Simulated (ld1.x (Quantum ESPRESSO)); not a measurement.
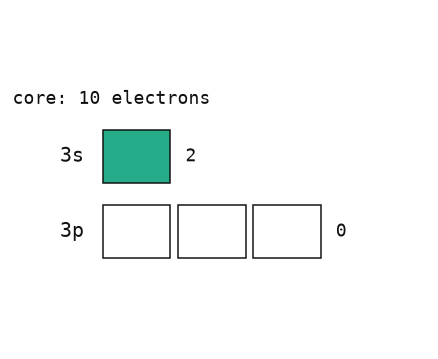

**Figure 1.** The valence shells of the reference configuration: a box for each of the 2l + 1 orbitals, shaded by the share of the shell that is filled, with the electron count at the right. The shells are those of the unaltered input.

## Pseudopotential generation, with input and output: Mg

Magnesium (Mg, Z = 12), core [Ne], reference valence 3s2 3p0, valence charge 2. (This line and the method describe the unaltered input from which the odd one was made.) Level asked for: TM potential, PBEsol, scalar-relativistic, made with ld1.x (Quantum ESPRESSO) 7.5.

Input file:
```
 &input
   title='Mg', zed=12., rel=1, dft='PBESOL', iswitch=3,
   config='[Ne] 3s2 3p0 3d-2',
   nld=3, rlderiv=3.80, eminld=-2.0, emaxld=5.0, deld=0.02
 /
 &inputp
   pseudotype=2, tm=.true., lloc=1,
   nlcc=.true.,
   file_pseudopw='Mg.UPF', file_wfcaegen='ae.wfc', file_wfcncgen='nc.wfc', file_beta='beta', file_chi='chi'
 /
3
3S  1  0   2.00   0.00  2.05  2.05  0.0
3D  3  2  -2.00   0.45  3.00  3.00  0.0
3P  2  2   0.00   0.00  3.50  3.50  0.0
 &test
   configts(1)='3s2 3p0'
 /
```

Hardware: 1 CPU thread, shared host.

Run as:
```bash
ld1.x < Mg.in > Mg.out
```

Log:
```
     Program LD1 v.7.5

 %%%%%%%%%%%%%%%%%%%%%%%%%%%%%%%%%%%%%%%%%%%%%%%%%%%%%%%%%%%%%%%%%%%%%%%%%%%%%%
     Error in routine read_psconfig (3):
     ps-label wrong?
 %%%%%%%%%%%%%%%%%%%%%%%%%%%%%%%%%%%%%%%%%%%%%%%%%%%%%%%%%%%%%%%%%%%%%%%%%%%%%%

     stopping ...
```

What the run reported:

```tsv
quantity	value
outcome	refused by the program
```

What went wrong:

The input is odd on purpose: angular momentum of 3P typed wrongly. The generator stopped with the message “read_psconfig: ps-label wrong?”.

The calculation behind this lasted 0.01 s of wall time on one thread (processor not recorded).
